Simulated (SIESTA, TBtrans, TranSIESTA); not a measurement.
**3 layers of Nb in Li(110), on the host's in-plane sites (relaxed at zero bias, lead layers held): electron transport**

A study of how the conductance of 3 layers of Nb in Li(110), on the host's in-plane sites (relaxed at zero bias, lead layers held) changes with the level of theory. The current runs along the third cell vector; the first and last atoms are layers of the leads.

Program: SIESTA 5.4.2, TranSIESTA 5.4.2 and TBtrans 5.4.2. Level of theory: PBE, numerical atomic orbitals (DZP), PseudoDojo norm-conserving files converted to PSML; other levels are named step by step, in the first sound run; inputs show where later runs differ. Results are calculated unless marked as measured.

### 1. The structure

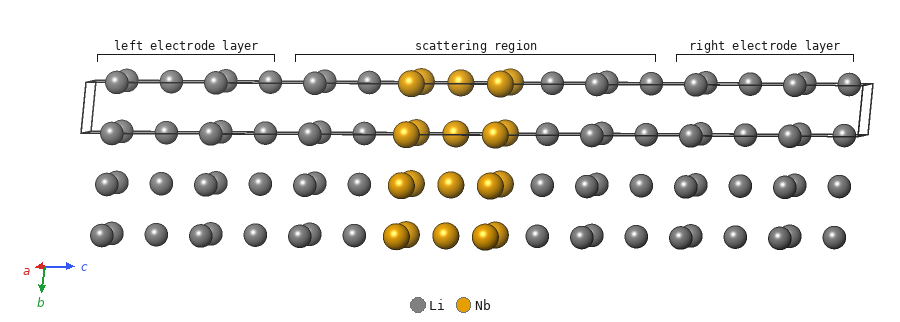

Start, viewed from the side, with the c axis across the page; lithium grey, niobium orange. 1×3×1 cells are drawn. Some periodic images of atoms are drawn too.

The cell holds 16 atoms: 13 Li and 3 Nb. Its edges and angles: a = 3.440 Å, b = 2.979 Å, c = 38.182 Å, α = 90.0°, β = 90.0°, γ = 54.7°. Regions: left electrode layer, 4 atoms (4 Li); scattering region, 8 atoms (5 Li and 3 Nb); right electrode layer, 4 atoms (4 Li). The structure's axis is c.

### 2. Relaxation with the leads held

Contact distances set the coupling to the leads, so they are relaxed before any transport step; the lead layers are held so that they stay copies of the electrode cell.

The input, RELAX.fdf:

```
SystemLabel RELAX
NumberOfAtoms 16
NumberOfSpecies 2
%block ChemicalSpeciesLabel
  1 3 Li
  2 41 Nb
%endblock ChemicalSpeciesLabel
LatticeConstant 1.0 Ang
%block LatticeVectors
  3.440000 0.000000 0.000000
  1.720000 2.432447 0.000000
  0.000000 0.000000 38.181812
%endblock LatticeVectors
AtomicCoordinatesFormat Ang
%block AtomicCoordinatesAndAtomicSpecies
  0.000000 0.000000 1.216224 1
  1.720000 0.000000 3.648671 1
  0.000000 0.000000 6.081118 1
  1.720000 0.000000 8.513566 1
  0.000000 0.000000 10.946013 1
  1.720000 0.000000 13.378460 1
  0.000000 0.000000 15.688017 2
  1.720000 0.000000 17.874682 2
  0.000000 0.000000 20.061348 2
  1.720000 0.000000 22.370904 1
  0.000000 0.000000 24.803352 1
  1.720000 0.000000 27.235799 1
  0.000000 0.000000 29.668246 1
  1.720000 0.000000 32.100694 1
  0.000000 0.000000 34.533141 1
  1.720000 0.000000 36.965588 1
%endblock AtomicCoordinatesAndAtomicSpecies
XC.Functional GGA
XC.Authors PBE
PAO.BasisSize DZP
PAO.EnergyShift 0.01 Ry
PAO.SplitNorm 0.15
Mesh.Cutoff 300 Ry
ElectronicTemperature 800 K
Spin non-polarized
MaxSCFIterations 100
SCF.MustConverge false
SCF.DM.Tolerance 0.0002
SCF.H.Tolerance 0.002 eV
SCF.Mixer.Method Pulay
SCF.Mixer.Weight 0.05
SCF.Mixer.History 10
WriteMullikenPop 1
PAO.Polarization.NonPerturbative true
%block kgrid.MonkhorstPack
  8 0 0 0.0
  0 10 0 0.0
  0 0 2 0.0
%endblock kgrid.MonkhorstPack
Diag.ParallelOverK true
MD.TypeOfRun Broyden
MD.Steps 40
MD.MaxForceTol 0.05 eV/Ang
MD.MaxDispl 0.15 Ang
Geometry.Must.Converge false
WriteForces true
WriteMDXmol true
%block Geometry.Constraints
  atom [1 -- 4]
  atom [13 -- 16]
%endblock Geometry.Constraints
```

Started as:

```
> OMP_NUM_THREADS=1 mpirun -n 4 siesta RELAX.fdf > relax.out
```

What it wrote:

```text
[set-up: chosen lines alone; mixer, timer, moment and ruler lines and repeats of a warning are left out throughout]
                           *  WELCOME TO SIESTA  *
reinit: Reading from file RELAX.fdf
reinit: System Label: RELAX
Semicore shell(s) with  2 electrons included in the valence for Li
Semicore shell(s) with  8 electrons included in the valence for Nb
%block PAO.Basis                 # Define Basis set
# WARNING: This information might be incomplete!
Li                    3                    # Species label, number of l-shells
 n=1   0   1                         # n, l, Nzeta
   2.447
   1.000
 n=2   0   2                         # n, l, Nzeta
   8.986      6.783
   1.000      1.000
 n=2   1   1                         # n, l, Nzeta
   8.986
   1.000
Nb                    5                    # Species label, number of l-shells
 n=4   0   1                         # n, l, Nzeta
   3.051
   1.000
 n=5   0   2                         # n, l, Nzeta
   7.969      5.996
   1.000      1.000
 n=4   1   1                         # n, l, Nzeta
   3.497
   1.000
 n=5   1   1                         # n, l, Nzeta
   7.969
   1.000
 n=4   2   2                         # n, l, Nzeta
   6.142      4.248
   1.000      1.000
%endblock PAO.Basis
siesta: System type = bulk
initatomlists: Number of atoms, orbitals, and projectors:     16   135   158
redata: Spin configuration                          = none
redata: Mesh Cutoff                                 =   300.0000 Ry
redata: Max. number of SCF Iter                     =      100
Total number of electrons:    78.000000
siesta: k-grid: Number of k-points = 93
  [ 1 -- 4 ]
  [ 13 -- 16 ]
                        Begin Broyden opt. move =      0
Attempting to read DM from file... Failed...
InitMesh: MESH = 30 x 30 x 400 = 360000
InitMesh: Mesh cutoff (required, used) =   300.000   303.326 Ry
[...]
iscf     Eharris(eV)        E_KS(eV)     FreeEng(eV)     dDmax    Ef(eV) dHmax(eV)
   scf:    1    -1405.258989    -5568.699800    -5568.851302  0.674325 -4.889392491.821357
   scf:    2    16367.496376    -1876.230097    -1876.290975  3.261216-21.003575846.593168
   scf:    3    -4906.241205    -3542.435829    -3542.519273  1.172377 -8.182699662.027304
   scf:    4    -3563.617939    -3553.032022    -3553.115720  0.007910 -8.160736660.992609
   scf:    5    -3999.442650    -3778.862640    -3778.945345  0.234814 -7.910428637.442538
   scf:    6    -2578.419386    -3195.331487    -3195.398115  0.592346-11.282796699.667774
   scf:    7       67.193544    -6332.005482    -6332.126287  1.942677 -5.558347355.149067
   scf:    8    55465.369837    16997.979270    16997.907829 15.134592 -6.717954**********
   scf:    9   -12408.098165     -269.506287     -269.621464 14.215200 -5.040564815.602321
   scf:   10    46739.368658    19970.302881    19970.262978 23.087643-14.367500**********
   scf:   11    68127.037888    42344.066774    42343.819043 61.013162-15.970863**********
   scf:   12    31865.320076    -3400.194787    -3400.264805 85.372011-17.442450680.140758
[... 175 or more further cycles, with the geometry moves between them ...]
   scf:    3   -13793.054222    -7533.064732    -7533.243469 97.247666 -5.618742100.713185
   scf:    4    -7636.599010    -7627.028891    -7627.185843  0.106025 -5.739922  6.497856
   scf:    5    -7627.498716    -7627.365451    -7627.521952  0.006340 -5.743132  2.583819
   scf:    6    -7625.913403    -7627.051156    -7627.206057  0.010107 -5.753898  6.223925
   scf:    7    -7626.927577    -7627.380161    -7627.536893  0.009824 -5.743113  2.598915
   scf:    8    -7627.428430    -7627.405987    -7627.562606  0.000927 -5.743875  2.011471
   scf:    9    -7626.715307    -7627.260333    -7627.415692  0.006263 -5.751660  4.307778
   scf:   10    -7627.435489    -7627.446500    -7627.602820  0.004499 -5.746174  0.156650
   scf:   11    -7627.422469    -7627.439407    -7627.595470  0.001107 -5.747698  0.900453
   scf:   12    -7627.447318    -7627.446732    -7627.602995  0.001122 -5.746788  0.048550
   scf:   13    -7627.446446    -7627.446666    -7627.602959  0.000499 -5.746844  0.086566
   scf:   14    -7627.446788    -7627.446758    -7627.603022  0.000107 -5.747068  0.001701
SCF Convergence by DM+H criterion
max |DM_out - DM_in|         :     0.0001066059
max |H_out - H_in|      (eV) :     0.0017012698
SCF cycle converged after 14 iterations
[...]
siesta: E_KS(eV) =            -7627.4468
[...]
Max    0.041333    constrained
[...]
outcoor: Relaxed atomic coordinates (Ang):
[...]
siesta: Final energy (eV):
siesta:  Band Struct. =   -2580.814777
siesta:       Kinetic =    3320.588324
siesta:       Hartree =   23997.538279
siesta:         Edftu =       0.000000
siesta:       Eso     =       0.000000
siesta:    Ext. field =       0.000000
siesta:         Exch. =   -1546.248210
siesta:         Corr. =    -106.747794
siesta:     Bulk bias =       0.000000
siesta:   Exch.-corr. =   -1652.996004
siesta:  Ion-electron =  -52335.441818
siesta:       Ion-ion =   19042.864461
siesta:       Ekinion =       0.000000
siesta: D3 dispersion =       0.000000
siesta:         Total =   -7627.446758
siesta:         Fermi =      -5.747068
[...]
WARNING: BASIS_ENTHALPY and BASIS_HARRIS_ENTHALPY files are deprecated. They will be removed in future releases.
[...]
Mulliken Atomic Populations:
Atom #   charge [q] valence [e]  Species
     1    -0.000078    3.000078  Li
     2    -0.000352    3.000352  Li
     3    -0.001826    3.001826  Li
     4     0.000390    2.999610  Li
     5     0.022380    2.977620  Li
     6    -0.084793    3.084793  Li
     7     0.083214   12.916786  Nb
     8    -0.037261   13.037261  Nb
     9     0.083057   12.916943  Nb
    10    -0.084856    3.084856  Li
    11     0.022495    2.977505  Li
    12     0.000393    2.999607  Li
    13    -0.001923    3.001923  Li
    14    -0.000329    3.000329  Li
    15    -0.000047    3.000047  Li
    16    -0.000465    3.000465  Li
--------------------
 Total    -0.000000
[...]
Job completed
Job completed
```

It took 3.9 min on 4 MPI ranks of Arm Neoverse V2, shared host; peak memory 0.98 GiB.

Step by step:

| step | energy less that of the first step (eV) |
| --- | --- |
| 1 | 0.0000 |
| 2 | -0.0087 |
| 3 | -0.0315 |
| 4 | -0.0240 |
| 5 | -0.0321 |

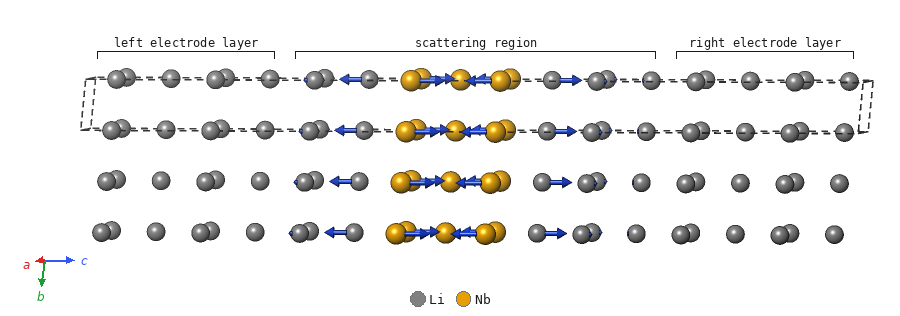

Displacements in the relaxation, exaggerated; the longest in the cell stands for 0.04 Å. 1×3×1 cells are drawn. Some periodic images of atoms are drawn too.

The atoms that moved most (Å):

| atom | dx | dy | dz | length |
| --- | --- | --- | --- | --- |
| Nb9 | 0.000 | 0.000 | -0.042 | 0.042 |
| Nb7 | 0.000 | 0.000 | 0.041 | 0.041 |
| Li6 | 0.000 | 0.000 | -0.036 | 0.036 |
| Li10 | 0.000 | 0.000 | 0.036 | 0.036 |
| Li5 | 0.000 | 0.000 | -0.006 | 0.006 |
| Li11 | 0.000 | 0.000 | 0.005 | 0.005 |

The relaxed structure:

```xyz
16
Lattice="3.4400 0.0000 0.0000 1.7200 2.4324 0.0000 0.0000 0.0000 38.1818" Properties=species:S:1:pos:R:3 pbc="T T T"
Li    0.0000    0.0000    1.2162
Li    1.7200    0.0000    3.6487
Li    0.0000    0.0000    6.0811
Li    1.7200    0.0000    8.5136
Li    0.0000    0.0000   10.9398
Li    1.7200    0.0000   13.3422
Nb    0.0000    0.0000   15.7287
Nb    1.7200    0.0000   17.8747
Nb    0.0000    0.0000   20.0194
Li    1.7200    0.0000   22.4071
Li    0.0000    0.0000   24.8086
Li    1.7200    0.0000   27.2326
Li    0.0000    0.0000   29.6682
Li    1.7200    0.0000   32.1007
Li    0.0000    0.0000   34.5331
Li    1.7200    0.0000   36.9656
```

This step gave:

* free energy: -7627.6030 eV
* Fermi energy: -5.747 eV
* orbitals: 135
* largest force component on a free atom: 0.04133 eV/Å
* geometry steps: 6

The path lists 5 of the run's 6 geometries; the energy of the last one is missing from the table. From the first geometry to the last the energy changes by -0.0315 eV.

### 3. One principal layer of the lead

This step: PBE, numerical atomic orbitals (DZP), PseudoDojo norm-conserving files converted to PSML; periodic bulk run (SIESTA 5.4.2).

System of this step: principal layer of the lead. The cell holds 4 atoms: 4 Li. Cell: a = 3.440 Å, b = 2.979 Å, c = 9.730 Å, α = 90.0°, β = 90.0°, γ = 54.7°. The structure's axis is c.

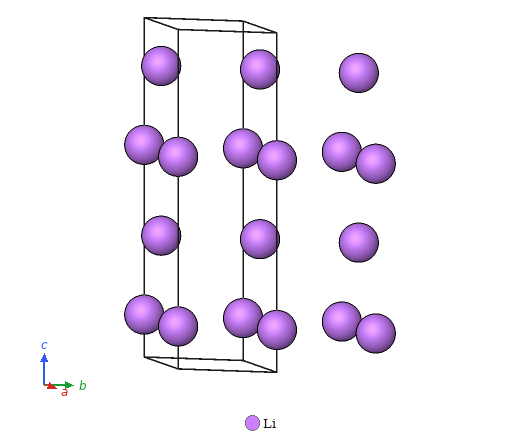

The cell of this step (lithium purple). 1×2×1 cells are drawn. Some periodic images of atoms are drawn too.

The half-infinite leads enter through self-energies, which come from the Hamiltonian of one bulk principal layer. This run also gives the lead's Fermi level, to which the junction is matched.

The input, ELEC.fdf:

```
SystemLabel ELEC
NumberOfAtoms 4
NumberOfSpecies 2
%block ChemicalSpeciesLabel
  1 3 Li
  2 41 Nb
%endblock ChemicalSpeciesLabel
LatticeConstant 1.0 Ang
%block LatticeVectors
  3.440000 0.000000 0.000000
  1.720000 2.432447 0.000000
  0.000000 0.000000 9.729789
%endblock LatticeVectors
AtomicCoordinatesFormat Ang
%block AtomicCoordinatesAndAtomicSpecies
  0.000000 0.000000 1.216224 1
  1.720000 0.000000 3.648671 1
  0.000000 0.000000 6.081118 1
  1.720000 0.000000 8.513566 1
%endblock AtomicCoordinatesAndAtomicSpecies
XC.Functional GGA
XC.Authors PBE
PAO.BasisSize DZP
PAO.EnergyShift 0.01 Ry
PAO.SplitNorm 0.15
Mesh.Cutoff 300 Ry
ElectronicTemperature 300 K
Spin non-polarized
MaxSCFIterations 200
SCF.MustConverge true
SCF.DM.Tolerance 0.0001
SCF.H.Tolerance 0.001 eV
SCF.Mixer.Method Pulay
SCF.Mixer.Weight 0.05
SCF.Mixer.History 10
WriteMullikenPop 1
PAO.Polarization.NonPerturbative true
%block kgrid.MonkhorstPack
  8 0 0 0.0
  0 10 0 0.0
  0 0 10 0.0
%endblock kgrid.MonkhorstPack
Diag.ParallelOverK true
TS.HS.Save true
TS.DE.Save true
```

Started as:

```
> OMP_NUM_THREADS=1 mpirun -n 4 siesta ELEC.fdf > dzp.lead.out
```

What it wrote:

```text
[set-up: chosen lines alone; mixer, timer, moment and ruler lines and repeats of a warning are left out throughout]
                           *  WELCOME TO SIESTA  *
reinit: Reading from file ELEC.fdf
reinit: System Label: ELEC
Semicore shell(s) with  2 electrons included in the valence for Li
Semicore shell(s) with  8 electrons included in the valence for Nb
%block PAO.Basis                 # Define Basis set
# WARNING: This information might be incomplete!
Li                    3                    # Species label, number of l-shells
 n=1   0   1                         # n, l, Nzeta
   2.447
   1.000
 n=2   0   2                         # n, l, Nzeta
   8.986      6.783
   1.000      1.000
 n=2   1   1                         # n, l, Nzeta
   8.986
   1.000
Nb                    5                    # Species label, number of l-shells
 n=4   0   1                         # n, l, Nzeta
   3.051
   1.000
 n=5   0   2                         # n, l, Nzeta
   7.969      5.996
   1.000      1.000
 n=4   1   1                         # n, l, Nzeta
   3.497
   1.000
 n=5   1   1                         # n, l, Nzeta
   7.969
   1.000
 n=4   2   2                         # n, l, Nzeta
   6.142      4.248
   1.000      1.000
%endblock PAO.Basis
siesta: System type = bulk
initatomlists: Number of atoms, orbitals, and projectors:      4    24    32
redata: Spin configuration                          = none
redata: Mesh Cutoff                                 =   300.0000 Ry
redata: Max. number of SCF Iter                     =      200
Total number of electrons:    12.000000
siesta: k-grid: Number of k-points = 449
Attempting to read DM from file... Failed...
InitMesh: MESH = 30 x 30 x 108 = 97200
InitMesh: Mesh cutoff (required, used) =   300.000   315.296 Ry
[...]
iscf     Eharris(eV)        E_KS(eV)     FreeEng(eV)     dDmax    Ef(eV) dHmax(eV)
   scf:    1     -775.497013     -783.423222     -783.427699  0.743180 -6.049094  0.388441
   scf:    2     -783.423379     -783.423301     -783.427775  0.000385 -6.049875  0.367870
   scf:    3     -783.424665     -783.424002     -783.428441  0.006982 -6.063869  0.000390
   scf:    4     -783.424002     -783.424002     -783.428442  0.000119 -6.064103  0.001371
   scf:    5     -783.424002     -783.424002     -783.428441  0.000084 -6.064112  0.002562
   scf:    6     -783.424002     -783.424002     -783.428442  0.000045 -6.064153  0.000217
SCF Convergence by DM+H criterion
max |DM_out - DM_in|         :     0.0000447926
max |H_out - H_in|      (eV) :     0.0002166836
SCF cycle converged after 6 iterations
[...]
siesta: E_KS(eV) =             -783.4240
[...]
Max    0.000001    constrained
[...]
siesta: Final energy (eV):
siesta:  Band Struct. =    -450.786847
siesta:       Kinetic =     568.481640
siesta:       Hartree =     195.380413
siesta:         Edftu =       0.000000
siesta:       Eso     =       0.000000
siesta:    Ext. field =       0.000000
siesta:         Exch. =    -171.629953
siesta:         Corr. =     -10.054896
siesta:     Bulk bias =       0.000000
siesta:   Exch.-corr. =    -181.684849
siesta:  Ion-electron =   -1176.447125
siesta:       Ion-ion =    -189.154082
siesta:       Ekinion =       0.000000
siesta: D3 dispersion =       0.000000
siesta:         Total =    -783.424002
siesta:         Fermi =      -6.064153
[...]
WARNING: BASIS_ENTHALPY and BASIS_HARRIS_ENTHALPY files are deprecated. They will be removed in future releases.
[...]
Mulliken Atomic Populations:
Atom #   charge [q] valence [e]  Species
     1     0.000000    3.000000  Li
     2    -0.000000    3.000000  Li
     3    -0.000000    3.000000  Li
     4     0.000000    3.000000  Li
--------------------
 Total    -0.000000
[...]
Job completed
Job completed
```

Run time: 3.7 s. Hardware: 4 MPI ranks; peak memory 0.76 GiB.

Numbers from this step:

| Item | Value |
| --- | --- |
| free energy | -783.4284 eV |
| Fermi energy | -6.064 eV |
| orbitals | 24 |
| largest coupling past the next principal layer | 0 eV |

SIESTA lists orbital radii in bohr. The longest on the lead's atoms, 8.99 bohr, is 4.76 Å, so two such orbitals overlap up to 9.51 Å; the nearest atoms of layers two apart are 12.28 Å apart. The projectors of the pseudopotentials let the Hamiltonian reach a little farther than the overlap.

The open system couples each principal layer to its neighbours alone. The stored Hamiltonian has no element past the next layer.

[end of part 1 of 4]

[Logs are printed without paths, hosts, clocks, repeated set-up lines and the standing remarks that a program may print on its own settings, such as how far it seeks lower states.]

[Hosts, paths, dates, database ids (printed as entryN), source tags and the programs' standing remarks are cut or masked in the printed files.]

[The hand estimate by Mott's formula is printed only where it lies within 25 % of the full integral.]
